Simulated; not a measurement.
The calculation's input:

```
crystal:
  periodic: [false, false, false]
  atoms:
    - {symbol: C, position_ang: [-1.154121, -3.544135, 0.268567]}
    - {symbol: C, position_ang: [-2.075293, -0.614070, 0.226985]}
    - {symbol: O, position_ang: [0.588341, -1.400478, -0.727785]}
    - {symbol: Si, position_ang: [-0.597662, -1.757156, 0.402217]}
    - {symbol: H, position_ang: [-1.872471, -3.794509, 1.067138]}
    - {symbol: H, position_ang: [-1.652242, -3.744006, -0.695384]}
    - {symbol: H, position_ang: [-0.300230, -4.234980, 0.355788]}
    - {symbol: H, position_ang: [0.071895, -1.527953, 1.714603]}
    - {symbol: H, position_ang: [-1.770701, 0.443074, 0.287614]}
    - {symbol: H, position_ang: [-2.591550, -0.761337, -0.736891]}
    - {symbol: H, position_ang: [-2.813210, -0.797934, 1.025804]}
    - {symbol: H, position_ang: [0.341452, -1.492482, -1.654730]}
basis:
  gaussian:
    orbitals: def2-TZVPD
total_charge: 0
hamiltonian:
  xc: pbe0
output:
  forces: true
  orbitals: {seedname: orbitals}
```

Run with:

```sh
dft run input.yaml --threads 2 --pin off --max-ram 4350MiB --events-out events.jsonl --progress --plain --runs-dir runs
```

Geometry: r2SCAN-D4/def2-SVP.

Theory: isolated molecule in a Gaussian basis; Kohn-Sham density functional theory, functional PBE0.

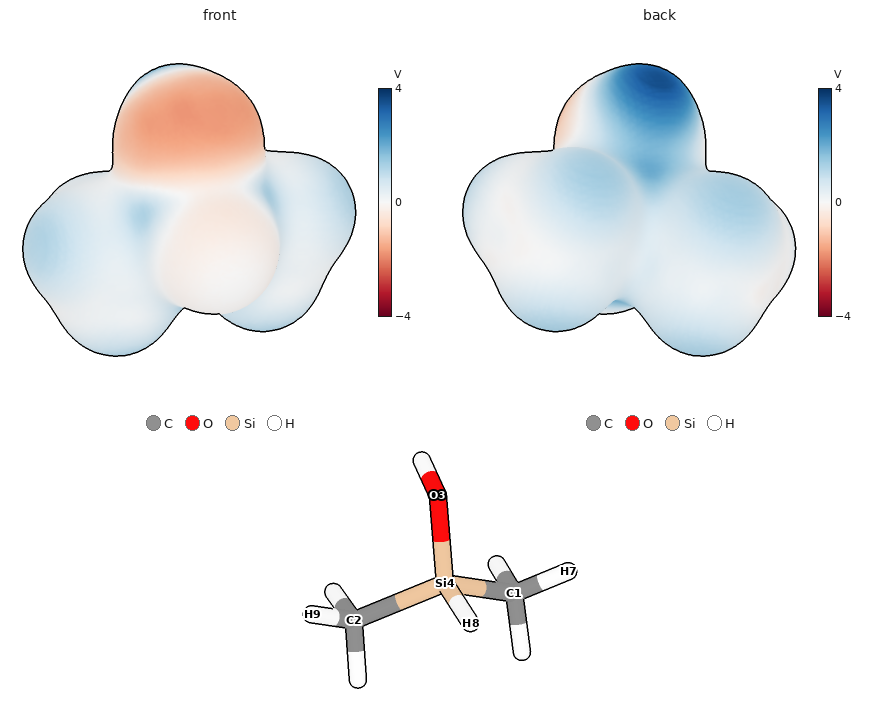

C2H8OSi (SMILES C[SiH](C)O). The molecular electrostatic potential painted on the density surface at 0.004 e/bohr³, seen from the front and from behind; the colour scale runs from red (negative) to blue (positive). The bare structure is drawn below in the same view.

Which sites attract a positive test charge, and which a negative one?

A positive charge is drawn to the negative regions and a negative charge to the positive ones. The most negative region (about −1.7 V) lies over O3, the most positive (about +3.4 V) over H12. O3 is a likely acceptor of a hydrogen bond.

What dipole moment does the calculation give?

Its dipole moment is 1.91 D.

Cost: the run behind this (12 atoms in its input) needed 20 s of wall time on 2 threads of Intel Xeon at 2.5 GHz (Skylake/Cascade Lake). The host was shared, so the time is rough. The program was a development build.
